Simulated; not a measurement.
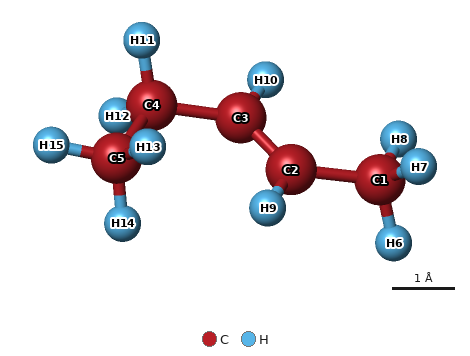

*The input geometry (ball-and-stick view, seen at a tilt; atoms are numbered from 1 in the order of the input).*

**C5H10: single-point calculation**

C5H10, SMILES CC=CCC, computed with B3LYP/6-31G*, RKS.

The geometry comes from this level: PBE0-D4/def2-TZVP.

**Input file**
```yaml
crystal:
  periodic: [false, false, false]
  atoms:
    - symbol: C
      position_ang: [-1.488790, 1.488490, 1.259190]
    - symbol: C
      position_ang: [-0.593350, 0.719320, 0.348690]
    - symbol: C
      position_ang: [-0.042640, -0.452210, 0.643000]
    - symbol: C
      position_ang: [0.859500, -1.258980, -0.234690]
    - symbol: C
      position_ang: [1.160260, -0.661430, -1.595800]
    - symbol: H
      position_ang: [-2.470540, 1.653640, 0.803480]
    - symbol: H
      position_ang: [-1.076090, 2.478760, 1.477860]
    - symbol: H
      position_ang: [-1.638130, 0.966510, 2.206660]
    - symbol: H
      position_ang: [-0.392220, 1.171790, -0.620050]
    - symbol: H
      position_ang: [-0.255590, -0.889100, 1.618640]
    - symbol: H
      position_ang: [1.799320, -1.435930, 0.304380]
    - symbol: H
      position_ang: [0.418470, -2.256320, -0.360850]
    - symbol: H
      position_ang: [1.650110, 0.311300, -1.504370]
    - symbol: H
      position_ang: [0.247020, -0.520630, -2.179470]
    - symbol: H
      position_ang: [1.822670, -1.315200, -2.166650]
basis:
  gaussian: {orbitals: 6-31G_st_-spherical.json}
total_charge: 0
hamiltonian: {xc: {name: B3LYP}}
accuracy: high
output: {orbitals: {seedname: orbitals}}
```

Run on 1 thread of Arm Neoverse V2, 24 GiB of memory available, shared host.

Launched with:
```bash
dft run run.yaml --threads 1 --pin off --max-ram 3480MiB --events-out events.jsonl --progress --plain --runs-dir runs
```

**Log**
```
Functional definition: B3LYP
  name "B3LYP"
  parameter a0 = 0.2
  parameter ax = 0.72
  parameter ac = 0.81
  exchange = (1 - a0 - ax)*slater_x + ax*b88_x + a0*exact_x
  correlation = (1 - ac)*vwn_rpa_c + ac*lyp_c
2326 factors; integrals over basis functions are off by at most 6.1e-9 eV
mean field evaluation 1: about -5338.9961 eV, gradient 5.8e1 eV
mean field evaluation 2: about -5336.7852 eV, gradient 6.5e1 eV
mean field evaluation 4: about -5347.6853 eV, gradient 1.4e0 eV
mean field evaluation 8: about -5347.9949 eV, gradient 2.8e-1 eV
mean field evaluation 16: about -5347.9951 eV, gradient 3.5e-6 eV
mean field -5347.99514758 eV, -196.5351966723 hartree, gradient 2.8e-8 eV, S^2 0.000000; 0 other end points of the search recorded, 0 dependent functions left out
reference -5347.99518759 eV, -196.5351981427 hartree; 20, 20 occupied and 70, 70 virtual orbitals, 2326 factors
Total energy: -5347.99518759 eV, -196.5351981427 hartree
```

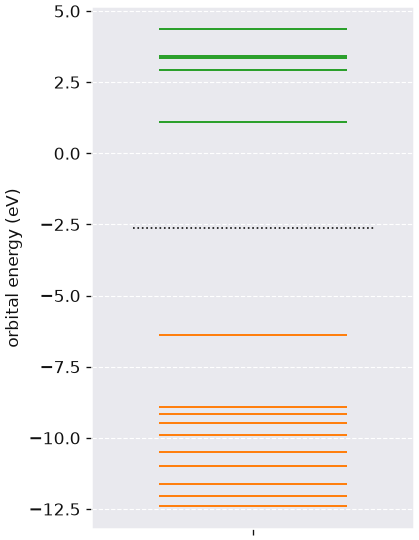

*Orbital energies near the frontier; the dotted line parts filled from empty levels, and levels within 0.02 eV of each other stand side by side.*

Highest filled −6.37 eV, lowest empty 1.11 eV, 7.48 eV apart.

**Results in brief**

- outcome: converged
- total energy: −196.535198 hartree
- basis functions: 90
- SCF solution under orbital rotations: stable
- HOMO: −6.37 eV
- LUMO: 1.11 eV
- wall time: 11 s
- peak memory: 0.33 GiB
